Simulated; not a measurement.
# Gate voltage at the highest density: Hf2CCl2 MXene bilayer, AA

A layer charged from two gates alike needs a voltage that grows with the carrier density; the slope is e over the total capacitance.

Set-up. Plane waves with PAW datasets (the program's set soft_2), PBE-D3(BJ); isolated slab, charged sheets 4 Å from the outer atoms behind model barriers, atoms held, Fermi-Dirac smearing of 0.05 eV. The voltage is that of the gates (their mean) against the layer's Fermi level, from the uncharged case, which has no gap over 0.05 eV.

```tsv
run	added electrons (10¹³ per cm²)	gate voltage (V)
run 1	−1.00	−0.31
run 2	−2.00	−0.62
run 3	−4.00	−1.25
run 4	−7.00	−2.20
run 5	−11.00	?
```

**Question.** What value belongs in the row marked “?”, and how far can the other rows tell?

A least-squares line through the 4 rows shown has slope 0.3152 and intercept 0.0082; no row lies more than 0.01 V off it. The capacitance is 1.602/0.3152 = 5.08 µF/cm², against 4.43 µF/cm² for plates 4 Å apart in vacuum on both sides; it is the larger, as where the added charge has its centre outside the outer atoms (not examined here). At −11.00 it gives 0.3152 × (−11.00) + 0.0082 = −3.46 V, beyond the rows fitted. Rounding and scatter of the rows alone allow about ±0.012 V there.

The run itself gives −3.46 V: a miss of 0.00 V, or 0.0 % of the value. The line holds within the rounding of the rows.

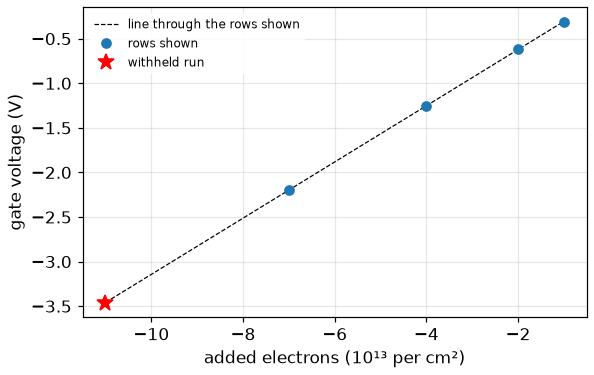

The fit and the withheld run.

Caveats: The gates are model sheets, not atoms, and low densities sample few k-points. Spin-orbit coupling is left out, which changes the bands of elements this heavy.

Measured cost of this study's runs, whether or not they are used above (PBE-D3(BJ), Hf2CCl2, 10 atoms, cutoff 420 eV), all on 4 threads of Arm Neoverse V2, shared host:

| run | charge | k-mesh | wall time |
| --- | --- | --- | --- |
| cell relaxation | 0 | 12×12×1 | 2.2 min |
| SCF, bands and DOS | 0 | 36×36×1 | 5.4 min |
| SCF | +0.009882 | 36×36×1 | 5.9 min |
| SCF | +0.019764 | 36×36×1 | 5.5 min |
| SCF | +0.039528 | 36×36×1 | 5.4 min |
| SCF | +0.069176 | 36×36×1 | 6.1 min |
| SCF | +0.108704 | 36×36×1 | 6.1 min |
| SCF, bands and DOS | -0.019764 | 36×36×1 | 6.6 min |
| SCF, bands and DOS | -0.059294 | 36×36×1 | 6.2 min |

[Logs are printed without paths, hosts, clocks, repeated set-up lines and the standing remarks that a program may print on its own settings, such as how far it seeks lower states.]
